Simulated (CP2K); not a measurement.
# Borane carbonyl: bond lengths and angles

Borane carbonyl (CH₃BO), its geometry optimised with PBE in CP2K. Hydrogen atoms carry no label.

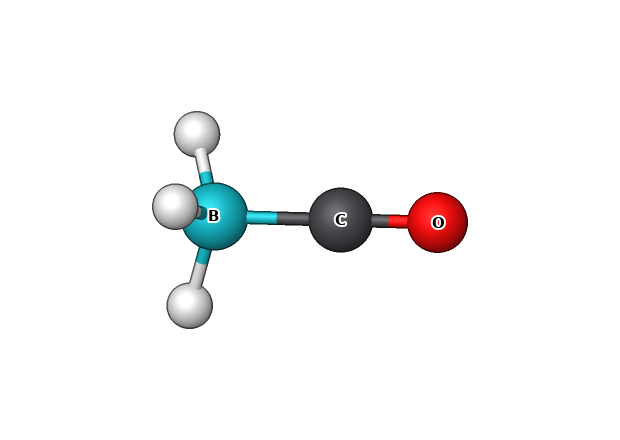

Among the bonds without hydrogen the shortest is a C–O bond with 1.148 Å, the longest a B–C bond with 1.501 Å.

| bond | length (Å) |
| --- | --- |
| B–C | 1.501 |
| C–O | 1.148 |

| angle | degrees |
| --- | --- |
| B–C–O | 179.8 |

Measured cost: 1.9 min on 2 threads of Arm Neoverse V2, shared host (CP2K, relaxation, PBE, CH3BO, 6 atoms, basis TZV2P-MOLOPT).
